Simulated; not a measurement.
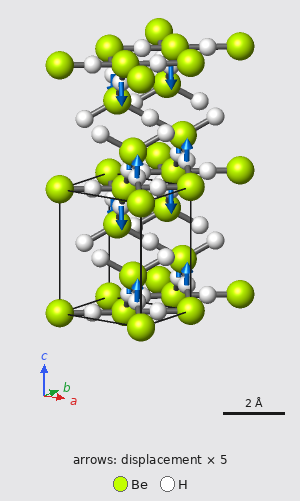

This is a relaxation of crystalline BeH2 (a generated structure, set up in Cmme) (coarse preliminary run). The starting structure is drawn; blue arrows show the displacements (the part carried along by the change of the cell is left out), magnified 5 times.

A ball-and-stick model of the cell of the calculation, repeated 1 × 2 × 2 with one cell outlined, seen slightly off an axis.

Level of theory: DFT PBE, scalar-relativistic, plane waves, PAW.

Input file:
```yaml
crystal:
  lattice:
    - [2.19406774, -3.85338617, 0.0]
    - [2.19406774, 3.85338617, 0.0]
    - [0.0, 0.0, 4.15496946]
  atoms:
    - { symbol: Be, position: [0.75, 0.25, 0.35540738] }
    - { symbol: Be, position: [0.25, 0.75, 0.64459262] }
    - { symbol: Be, position: [0.0, 0.0, 0.0] }
    - { symbol: Be, position: [0.5, 0.5, 0.0] }
    - { symbol: H, position: [0.0, 0.5, 0.5] }
    - { symbol: H, position: [0.5, 0.0, 0.5] }
    - { symbol: H, position: [0.875, 0.125, 0.17770369] }
    - { symbol: H, position: [0.625, 0.375, 0.17770369] }
    - { symbol: H, position: [0.125, 0.875, 0.82229631] }
    - { symbol: H, position: [0.375, 0.625, 0.82229631] }
    - { symbol: H, position: [0.25, 0.25, 0.0] }
    - { symbol: H, position: [0.75, 0.75, 0.0] }
basis:
  ecutwfc: 420
kpoints:
  mp_grid: { grid: [4, 4, 4] }
hamiltonian:
  xc: pbe
scf:
  occupations: { method: gaussian, width: 0.1 }
  lower_state_search: "off"
output:
  forces: true
  stress: true
  eigenvalues: true
relax:
  adjacent_minimum: "off"
  f_tol: 0.04
  max_steps: 70
  cell: { stress_tol: 0.4 }
```

Launched with:
```bash
dft run input.yaml --threads 1 --pin off --max-ram 2560MiB --backend cpu --events-out ev --progress --plain --runs-dir out
```

> What did the optimiser do to the structure, and how much energy did it gain?

The largest moves relative to the cell, 0.16 Å, are those of H7, H8, H9 and H10. H10 goes roughly along −c. By element the largest moves are H 0.16 Å, Be 0.03 Å. The volume changes by +82.5 %, with a = b 4.434 → 5.389 Å (+21.5 %), c 4.155 → 5.044 Å (+21.4 %), γ 120.7° → 118.9°. Near-neighbour distances that change, for instance: Be3–H7 1.214 → 1.547 Å, Be1–H5 1.251 → 1.538 Å, Be3–H11 1.097 → 1.369 Å, Be1–H7 1.214 → 1.415 Å. Bond angles that change, for instance: Be1–H7–Be3 180.0° → 169.5°, H9–Be2–H10 105.1° → 114.7°, H5–Be2–H6 122.6° → 125.8°. The space group stays Cmme (No. 67). Over 9 accepted moves (11 points after the start) the energy falls by 634 meV per atom. The largest force component goes from 1.2 to 0.0075 eV/Å. The pressure goes from 59.87 to 0.09 GPa. The SCF was repeated twice at an unchanged geometry on a basis and grid sized afresh for the cell, which shifted the energy by 21.1 meV per atom at most. The run took 29 s on 1 thread of Arm Neoverse V1 (shared host), peak memory 0.37 GiB.
